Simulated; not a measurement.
# Density of states of amorphous Ta₂O₅

Amorphous Ta₂O₅. The cell has 112 atoms. It was melted and quenched with a machine-learned potential, then relaxed with the functional used here. Computed with RPBE (a plane-wave cutoff of 420 eV and the Γ point alone). The curves show what each element contributes.

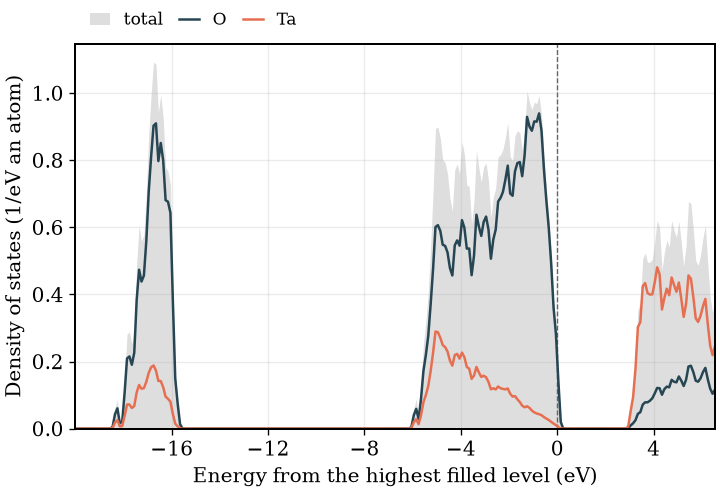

Filled and empty levels are 3.1 eV apart. Only the Γ point was run; other k-points may narrow this a little. The uppermost 1.5 eV of filled states are almost all O p. In the first eV above the gap, Ta d has the largest share (about 80 %). The group between −18.5 and −15.7 eV holds 2 electrons an oxygen atom: the O s shell. RPBE as a rule gives too small a gap. Spin–orbit coupling is left out. Another cell of the same composition would give somewhat different levels, above all at the edges of the gap, where single levels can stand apart from the rest.

The run (SCF and DOS, RPBE, Ta2O5, 112 atoms, k-mesh 1×1×1, cutoff 420 eV) took 40 s on 4 threads of Arm Neoverse V2, shared host.
